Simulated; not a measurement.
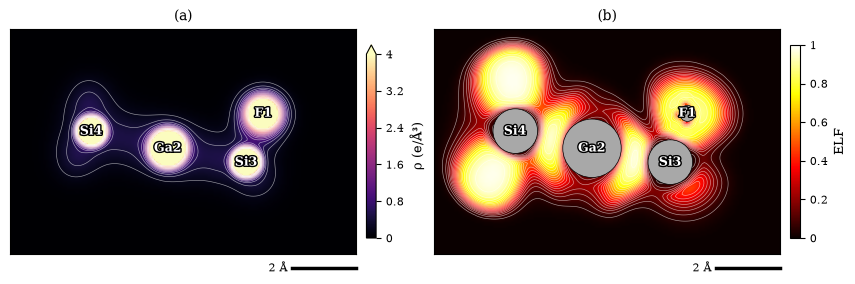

The picture shows: FGaH5Si2 (SMILES F[SiH2][Ga+][SiH3]) (charge +1). (a) electron density; (b) electron localisation function on the plane of atoms F1, Si3 and Ga2. Grey discs cover the atomic cores in the ELF map.

Geometry: B3LYP-D3(BJ)/def2-SVP.

Method: isolated molecule in a Gaussian basis; Kohn-Sham density functional theory, functional PBE0.

```xyz
9

F    -3.7500   -1.9512    1.2890
Ga   -0.9624   -0.6539    2.1265
Si   -3.1153   -1.7399    2.7642
Si    1.1339    0.4112    1.3897
H    -2.8145   -3.0301    3.4240
H    -3.9045   -0.7824    3.5711
H     2.0846   -0.7145    1.2058
H     0.7826    1.1124    0.1292
H     1.4993    1.3254    2.5016
```

### What does the map show?

Atoms in the plane: F, Ga and Si.
Si–F (1.62 Å): ρ is about 1.1 e/Å³ halfway; the ELF peaks at about 0.85 in the valence shell of F, 0.6 Å from its nucleus, and is about 0.55 at the midpoint.
Ga–Si (2.46 Å): the density is about 0.5 e/Å³ at the midpoint; the ELF peaks at about 0.95 between the atoms, as expected for a covalent bond.
The ELF also peaks beside F1, away from the bonds: lone-pair regions.

The run behind this (9 atoms in its input) took 9.6 s (wall time) on 2 threads of Arm Neoverse V2. The command was `dft run input.yaml --threads 2 --pin off --max-ram 4350MiB --events-out events.jsonl --progress --plain --runs-dir runs`. The host was shared, so the time is rough. The program was a development build.
